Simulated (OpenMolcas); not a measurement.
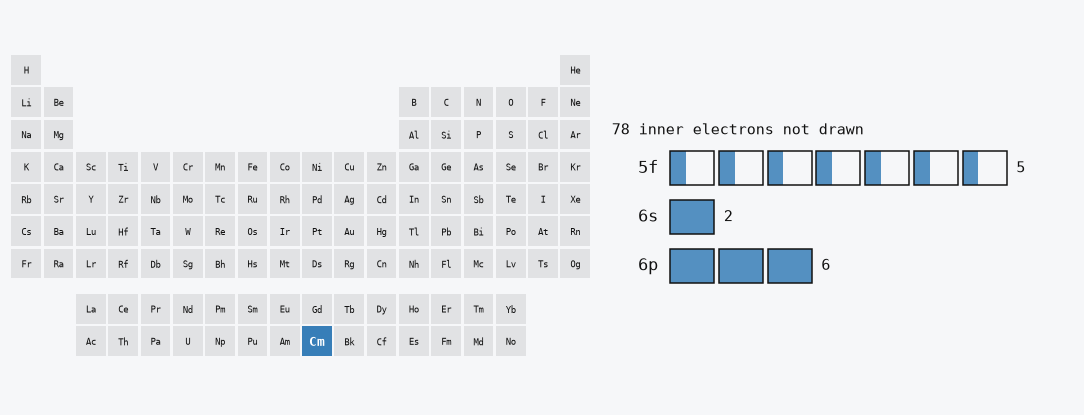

Left, the place of curium in the periodic table; right, the outer shells of the leading configuration of the lowest level: a box for each of the 2l + 1 orbitals, shaded by the share of the shell that is filled, with the electron count at the right.

**Cm⁵⁺: multiconfigurational calculation**

System: Cm⁵⁺.
Method: state-averaged MS-CASPT2, IPEA shift 0.25, imaginary shift 0.1 hartree, closed shells 6s 6p correlated, active space 5 electrons in the shell 5f, basis ANO-RCC-VQZP, DKH2 scalar Hamiltonian, spin-orbit coupling by RASSI with atomic mean-field integrals (OpenMolcas).

### The input
```
&GATEWAY
Coord
1

Cm 0.0 0.0 0.0
Basis=ANO-RCC-VQZP
Group=XYZ
NoMove
AngMom=0.0 0.0 0.0
AMFI
&SEWARD
&RASSCF
FileOrb=start.orb
Symmetry=2
Spin=6
nActEl=5 0 0
Inactive=21 22
Ras2=0 7
CIRoot=21 21 1
SDav=21
CIMx=300
Iter=120 100
PrWF=0.3
OrbListing=Nothing
MaxOrb=0
Atom
>>> COPY $Project.JobIph JOB001
&RASSCF
FileOrb=start.orb
Symmetry=2
Spin=4
nActEl=5 0 0
Inactive=21 22
Ras2=0 7
CIRoot=224 224 1
SDav=224
CIMx=300
Iter=120 100
PrWF=0.3
OrbListing=Nothing
MaxOrb=0
Atom
>>> COPY $Project.JobIph JOB002
&RASSCF
FileOrb=start.orb
Symmetry=2
Spin=2
nActEl=5 0 0
Inactive=21 22
Ras2=0 7
CIRoot=272 272 1
SDav=490
CIMx=300
Iter=120 100
PrWF=0.3
OrbListing=Nothing
MaxOrb=0
Atom
CIOnly
>>> COPY $Project.JobIph JOB003
&RASSI
NrOfJobIphs=3 21 128 143
1 2 3 4 5 6 7 8 9 10 11 12 13 14 15 16 17 18 19 20 21
1 2 3 4 5 6 7 8 9 10 11 12 13 14 15 16 17 18 19 20 21 22 23 24 25 26 27
28 29 30 31 32 33 34 35 36 37 38 39 40 41 42 43 44 45 46 47 48 49 50 51
52 53 54 55 56 57 58 59 60 61 62 63 64 65 66 67 68 69 70 71 72 73 74 75
76 77 78 79 80 81 82 83 84 85 86 87 88 89 90 91 92 93 94 95 96 97 98 99
100 101 102 103 104 105 106 107 108 109 110 111 112 113 114 115 116 117
118 119 120 121 122 123 124 125 126 127 128
1 2 3 4 5 6 7 8 9 10 11 12 13 14 15 16 17 18 19 20 21 22 23 24 25 26 27
28 29 30 31 32 33 34 35 36 37 38 39 40 41 42 43 44 45 46 47 48 49 50 51
52 53 54 55 56 57 58 59 60 61 62 63 64 65 66 67 68 69 70 71 72 73 74 75
76 77 78 79 80 81 82 83 84 85 86 87 88 89 90 91 92 93 94 95 96 97 98 99
100 101 102 103 104 105 106 107 108 109 110 111 112 113 114 115 116 117
118 119 120 121 122 123 124 125 126 127 128 129 130 131 132 133 134 135
136 137 138 139 140 141 142 143
IphNames
JOB001
JOB002
JOB003
EJob
SpinOrbit
DIPRint=1.0
SOCoupling=1000.0
Subsets=2
Property=9
'ANGMOM' 1 'ANGMOM' 2 'ANGMOM' 3 'MLTPL  1' 1 'MLTPL  1' 2 'MLTPL  1' 3
'AMFI' 1 'AMFI' 2 'AMFI' 3
SOProperty=3
'ANGMOM' 1 'ANGMOM' 2 'ANGMOM' 3
>>> COPY JOB001 $Project.JobIph
&CASPT2
Multistate=21 1 2 3 4 5 6 7 8 9 10 11 12 13 14 15 16 17 18 19 20 21
Frozen=20 19
IPEA=0.25
Imaginary=0.1
MaxIter=60
WThr=0.0 0.3 0.05
PrWF=0.5
NoMix
>>> COPY JOB002 $Project.JobIph
&CASPT2
Multistate=128 1 2 3 4 5 6 7 8 9 10 11 12 13 14 15 16 17 18 19 20 21 22
23 24 25 26 27 28 29 30 31 32 33 34 35 36 37 38 39 40 41 42 43 44 45 46
47 48 49 50 51 52 53 54 55 56 57 58 59 60 61 62 63 64 65 66 67 68 69 70
71 72 73 74 75 76 77 78 79 80 81 82 83 84 85 86 87 88 89 90 91 92 93 94
95 96 97 98 99 100 101 102 103 104 105 106 107 108 109 110 111 112 113
114 115 116 117 118 119 120 121 122 123 124 125 126 127 128
NoMult
Frozen=20 19
IPEA=0.25
Imaginary=0.1
MaxIter=60
WThr=0.0 0.3 0.05
PrWF=0.5
NoMix
>>> COPY JOB003 $Project.JobIph
&CASPT2
Multistate=143 1 2 3 4 5 6 7 8 9 10 11 12 13 14 15 16 17 18 19 20 21 22
23 24 25 26 27 28 29 30 31 32 33 34 35 36 37 38 39 40 41 42 43 44 45 46
47 48 49 50 51 52 53 54 55 56 57 58 59 60 61 62 63 64 65 66 67 68 69 70
71 72 73 74 75 76 77 78 79 80 81 82 83 84 85 86 87 88 89 90 91 92 93 94
95 96 97 98 99 100 101 102 103 104 105 106 107 108 109 110 111 112 113
114 115 116 117 118 119 120 121 122 123 124 125 126 127 128 129 130 131
132 133 134 135 136 137 138 139 140 141 142 143
NoMult
Frozen=20 19
IPEA=0.25
Imaginary=0.1
MaxIter=60
WThr=0.0 0.3 0.05
PrWF=0.5
NoMix
```

The file start.orb holds starting orbitals from an earlier step. A driver script formed the levels outside the program, from RASSI's spin-orbit matrix and the CASPT2 energies (for multi-state variants, the effective Hamiltonian), averaged over the components of each term or state. The log and the time are those of the CASPT2 step.

Hardware: 1 CPU thread, shared host.

Run as:
```bash
OMP_NUM_THREADS=1 MOLCAS_MEM=2252 MOLCAS_PROJECT=a pymolcas a.inp > a.log  # once for each step of the input, in one work folder
```

### Log (extracts)
```
--- CASPT2 ---
Orbital specifications:
      -----------------------

      Symmetry species                           1   2
                                                ag  au
      Frozen orbitals                           20  19
      Inactive orbitals                          1   3
      Active orbitals                            0   7
      Secondary orbitals                        51  55
      Deleted orbitals                           0   0
      Number of basis functions                 72  84
Type of calculation                        MS-CASPT2
      Fock operator                              state-specific
      IPEA shift                                 0.25
      Real shift                                 0.00
      Imaginary shift                            0.10
      The input orbitals will be transformed to quasi-canonical
Reference energy:      -31186.5662573116
      E2 (Non-variational):      -0.4125551958
      Shift correction:          -0.0001957337
      E2 (Variational):          -0.4127509295
      Total energy:          -31186.9790082411
      Residual norm:              0.0000001603
      Reference weight:           0.92831
      Contributions to the CASPT2 correlation energy
      Active & Virtual Only:         -0.0586854139
      One Inactive Excited:          -0.1973916008
      Two Inactive Excited:          -0.1564781811
Reference energy:      -31186.5662573116
      E2 (Non-variational):      -0.4125771181
      Shift correction:          -0.0001957866
      E2 (Variational):          -0.4127729047
      Total energy:          -31186.9790302164
      Residual norm:              0.0000001592
      Reference weight:           0.92829
      Contributions to the CASPT2 correlation energy
      Active & Virtual Only:         -0.0586925454
      One Inactive Excited:          -0.1974046750
      Two Inactive Excited:          -0.1564798978
::    CASPT2 Root  1     Total energy: -31186.97900824
::    CASPT2 Root  2     Total energy: -31186.97903022
::    CASPT2 Root  3     Total energy: -31186.97889800
::    CASPT2 Root  4     Total energy: -31186.97896380
::    CASPT2 Root  5     Total energy: -31186.97898676
::    CASPT2 Root  6     Total energy: -31186.97892123
::    CASPT2 Root  7     Total energy: -31186.97884003
::    CASPT2 Root  8     Total energy: -31186.97885237
::    CASPT2 Root  9     Total energy: -31186.97884537
::    CASPT2 Root 10     Total energy: -31186.97883948
::    CASPT2 Root 11     Total energy: -31186.97877263
::    CASPT2 Root 12     Total energy: -31186.96204412
::    CASPT2 Root 13     Total energy: -31186.96210915
::    CASPT2 Root 14     Total energy: -31186.96203498
::    CASPT2 Root 15     Total energy: -31186.96196998
::    CASPT2 Root 16     Total energy: -31186.96197978
::    CASPT2 Root 17     Total energy: -31186.96224891
::    CASPT2 Root 18     Total energy: -31186.96225627
::    CASPT2 Root 19     Total energy: -31186.88822299
::    CASPT2 Root 20     Total energy: -31186.88822297
::    CASPT2 Root 21     Total energy: -31186.88822304
::    MS-CASPT2 Root  1     Total energy: -31186.97927649
::    MS-CASPT2 Root  2     Total energy: -31186.97917708
::    MS-CASPT2 Root  3     Total energy: -31186.97916454
::    MS-CASPT2 Root  4     Total energy: -31186.97910426
::    MS-CASPT2 Root  5     Total energy: -31186.97903275
::    MS-CASPT2 Root  6     Total energy: -31186.97896888
::    MS-CASPT2 Root  7     Total energy: -31186.97892838
::    MS-CASPT2 Root  8     Total energy: -31186.97886026
::    MS-CASPT2 Root  9     Total energy: -31186.97875713
--- CASPT2 ---
Orbital specifications:
      -----------------------

      Symmetry species                           1   2
                                                ag  au
      Frozen orbitals                           20  19
      Inactive orbitals                          1   3
      Active orbitals                            0   7
      Secondary orbitals                        51  55
      Deleted orbitals                           0   0
      Number of basis functions                 72  84
Type of calculation                        SS-CASPT2
      Fock operator                              state-specific
      IPEA shift                                 0.25
      Real shift                                 0.00
      Imaginary shift                            0.10
      The input orbitals will be transformed to quasi-canonical
Reference energy:      -31186.4758410992
      E2 (Non-variational):      -0.4211551101
      Shift correction:          -0.0001989237
      E2 (Variational):          -0.4213540338
      Total energy:          -31186.8971951330
      Residual norm:              0.0000005517
      Reference weight:           0.92667
      Contributions to the CASPT2 correlation energy
      Active & Virtual Only:         -0.0670585005
      One Inactive Excited:          -0.1966887966
      Two Inactive Excited:          -0.1574078130
Reference energy:      -31186.4758410992
      E2 (Non-variational):      -0.4211008468
      Shift correction:          -0.0001986738
      E2 (Variational):          -0.4212995206
      Total energy:          -31186.8971406198
      Residual norm:              0.0000005462
      Reference weight:           0.92670
      Contributions to the CASPT2 correlation energy
      Active & Virtual Only:         -0.0670167610
      One Inactive Excited:          -0.1966794996
      Two Inactive Excited:          -0.1574045861
::    CASPT2 Root  1     Total energy: -31186.89719513
::    CASPT2 Root  2     Total energy: -31186.89714062
::    CASPT2 Root  3     Total energy: -31186.89690884
::    CASPT2 Root  4     Total energy: -31186.89693754
::    CASPT2 Root  5     Total energy: -31186.89656304
::    CASPT2 Root  6     Total energy: -31186.89664842
::    CASPT2 Root  7     Total energy: -31186.89682191
::    CASPT2 Root  8     Total energy: -31186.89675804
::    CASPT2 Root  9     Total energy: -31186.89689883
::    CASPT2 Root 10     Total energy: -31186.89687120
::    CASPT2 Root 11     Total energy: -31186.89667077
::    CASPT2 Root 12     Total energy: -31186.89678619
::    CASPT2 Root 13     Total energy: -31186.89669163
::    CASPT2 Root 14     Total energy: -31186.88405511
::    CASPT2 Root 15     Total energy: -31186.88423854
::    CASPT2 Root 16     Total energy: -31186.88408397
::    CASPT2 Root 17     Total energy: -31186.88398459
::    CASPT2 Root 18     Total energy: -31186.88402990
::    CASPT2 Root 19     Total energy: -31186.88386213
::    CASPT2 Root 20     Total energy: -31186.88391116
::    CASPT2 Root 21     Total energy: -31186.88370493
::    CASPT2 Root 22     Total energy: -31186.88386920
::    CASPT2 Root 23     Total energy: -31186.88396192
::    CASPT2 Root 24     Total energy: -31186.88413224
::    CASPT2 Root 25     Total energy: -31186.88394395
::    CASPT2 Root 26     Total energy: -31186.88386341
::    CASPT2 Root 27     Total energy: -31186.88397343
::    CASPT2 Root 28     Total energy: -31186.88446096
::    CASPT2 Root 29     Total energy: -31186.88399734
::    CASPT2 Root 30     Total energy: -31186.88460537
--- CASPT2 ---
Orbital specifications:
      -----------------------

      Symmetry species                           1   2
                                                ag  au
      Frozen orbitals                           20  19
      Inactive orbitals                          1   3
      Active orbitals                            0   7
      Secondary orbitals                        51  55
      Deleted orbitals                           0   0
      Number of basis functions                 72  84
Type of calculation                        SS-CASPT2
      Fock operator                              state-specific
      IPEA shift                                 0.25
      Real shift                                 0.00
      Imaginary shift                            0.10
      The input orbitals will be transformed to quasi-canonical
Reference energy:      -31186.4306050110
      E2 (Non-variational):      -0.4170149452
      Shift correction:          -0.0001930975
      E2 (Variational):          -0.4172080427
      Total energy:          -31186.8478130538
      Residual norm:              0.0000003068
      Reference weight:           0.92782
      Contributions to the CASPT2 correlation energy
      Active & Virtual Only:         -0.0644524559
      One Inactive Excited:          -0.1955706314
      Two Inactive Excited:          -0.1569918580
Reference energy:      -31186.4306050110
      E2 (Non-variational):      -0.4171649331
      Shift correction:          -0.0001942246
      E2 (Variational):          -0.4173591578
      Total energy:          -31186.8479641688
      Residual norm:              0.0000004077
      Reference weight:           0.92770
      Contributions to the CASPT2 correlation energy
      Active & Virtual Only:         -0.0645619647
      One Inactive Excited:          -0.1955935378
      Two Inactive Excited:          -0.1570094307
::    CASPT2 Root  1     Total energy: -31186.84781305
::    CASPT2 Root  2     Total energy: -31186.84796417
::    CASPT2 Root  3     Total energy: -31186.84790832
::    CASPT2 Root  4     Total energy: -31186.84791773
::    CASPT2 Root  5     Total energy: -31186.84808516
::    CASPT2 Root  6     Total energy: -31186.84782645
::    CASPT2 Root  7     Total energy: -31186.84787377
::    CASPT2 Root  8     Total energy: -31186.84782170
::    CASPT2 Root  9     Total energy: -31186.84786580
::    CASPT2 Root 10     Total energy: -31186.84791695
::    CASPT2 Root 11     Total energy: -31186.84801312
::    CASPT2 Root 12     Total energy: -31186.84780973
::    CASPT2 Root 13     Total energy: -31186.84785116
::    CASPT2 Root 14     Total energy: -31186.84777246
::    CASPT2 Root 15     Total energy: -31186.84804484
::    CASPT2 Root 16     Total energy: -31186.84795652
::    CASPT2 Root 17     Total energy: -31186.84794811
::    CASPT2 Root 18     Total energy: -31186.84867957
::    CASPT2 Root 19     Total energy: -31186.84804723
::    CASPT2 Root 20     Total energy: -31186.84819669
::    CASPT2 Root 21     Total energy: -31186.84804509
::    CASPT2 Root 22     Total energy: -31186.84789402
::    CASPT2 Root 23     Total energy: -31186.84780807
::    CASPT2 Root 24     Total energy: -31186.84788788
::    CASPT2 Root 25     Total energy: -31186.84793691
::    CASPT2 Root 26     Total energy: -31186.84791673
::    CASPT2 Root 27     Total energy: -31186.84776840
::    CASPT2 Root 28     Total energy: -31186.84790876
::    CASPT2 Root 29     Total energy: -31186.84796294
::    CASPT2 Root 30     Total energy: -31186.84796902
```

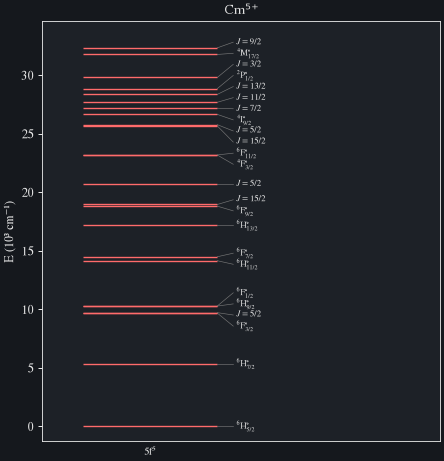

Level diagram of Cm⁵⁺. The lowest level is 5f⁵ ⁶H°₅/₂. The first excited level, 5f⁵ ⁶H°₇/₂, lies at 5,330 cm⁻¹. All levels drawn have odd parity, so no electric dipole line joins them. The leading LS term holds 61 % of a level on average. The ground level has g = 0.438. Spin-orbit coupling puts the ground level 18,700 cm⁻¹ below the lowest spin-free term.

| Configuration | Level | E (cm⁻¹) |
| --- | --- | --- |
| 5f⁵ | ⁶H°₅/₂ | 0 |
| 5f⁵ | ⁶H°₇/₂ | 5,330 |
| 5f⁵ | ⁶F°₃/₂ | 9,667 |
| 5f⁵ | J = 5/2 (odd, mixed) | 9,703 |
| 5f⁵ | ⁶H°₉/₂ | 10,260 |
| 5f⁵ | ⁶F°₁/₂ | 10,270 |
| 5f⁵ | ⁶H°₁₁/₂ | 14,140 |
| 5f⁵ | ⁶F°₇/₂ | 14,480 |
| 5f⁵ | ⁶H°₁₃/₂ | 17,160 |
| 5f⁵ | ⁶F°₉/₂ | 18,800 |
| 5f⁵ | J = 15/2 (odd, mixed) | 18,940 |
| 5f⁵ | J = 5/2 (odd, mixed) | 20,660 |
| 5f⁵ | ⁴F°₃/₂ | 23,170 |
| 5f⁵ | ⁶F°₁₁/₂ | 23,180 |
| 5f⁵ | J = 15/2 (odd, mixed) | 25,650 |
| 5f⁵ | J = 5/2 (odd, mixed) | 25,760 |
| 5f⁵ | ⁴I°₉/₂ | 26,640 |
| 5f⁵ | J = 7/2 (odd, mixed) | 27,170 |

### Results in brief

```tsv
quantity	value
outcome	converged; degenerate states are split by up to 392 cm⁻¹
lowest level	5f⁵ ⁶H°₅/₂
first excited level	5f⁵ ⁶H°₇/₂, 5,330 cm⁻¹
energy of the lowest spin-free term	−31186.97891 hartree
energy of the lowest spin-orbit level	−31187.06404 hartree
CASPT2 correlation energy	−0.4126 hartree
largest spread among components of a term	392.0 cm⁻¹
lowest reference weight	0.919
wall time	14 min
```

### Notes

The components of ²N°, which symmetry makes degenerate, are split by 392 cm⁻¹ in CASPT2, and those of 19 more by over 50 cm⁻¹. This is an artefact; the levels of such states rest on averages and are uncertain by about as much. Caveats: large blocks without multistate coupling; only configurations of the active space are included; spin-free states above about 41,000 cm⁻¹ are left out of the spin-orbit step.
